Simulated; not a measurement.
# Layer-resolved density of states of AlN (10-10), 6 units

The density of states of AlN (10-10), 6 units, projected onto the atoms of each layer (PBE, 8 × 6 k-points in the plane). Symbols along the top name the layers, the dashed line is the valence edge. The brightest or darkest 1 % of values share one colour.

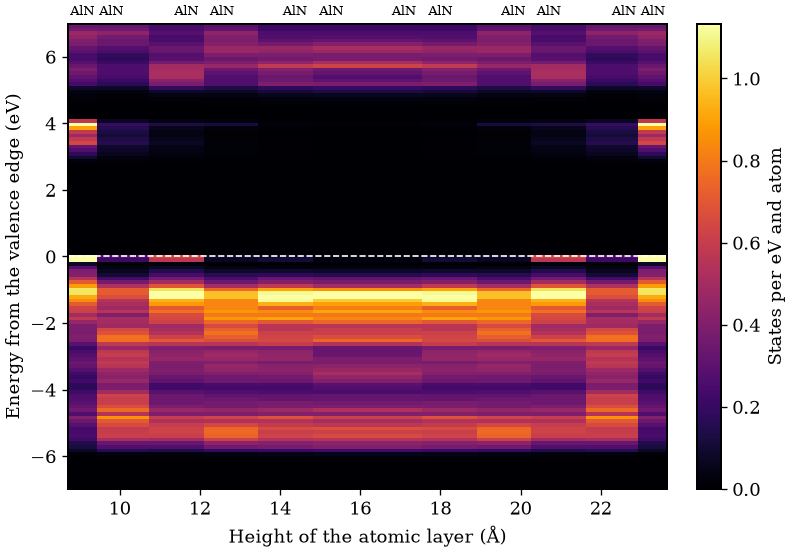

On this mesh of k-points the gap is 2.75 eV, and no layer has states in it. Whether such a sheet can be made isn't tested here.

Unless a measurement is named, the values are calculated.

Cost of the run (SCF and DOS, PBE, AlN, 24 atoms, k-mesh 8×6×1, cutoff 420 eV): 39 s of wall time on 4 threads of Arm Neoverse V1, shared host.
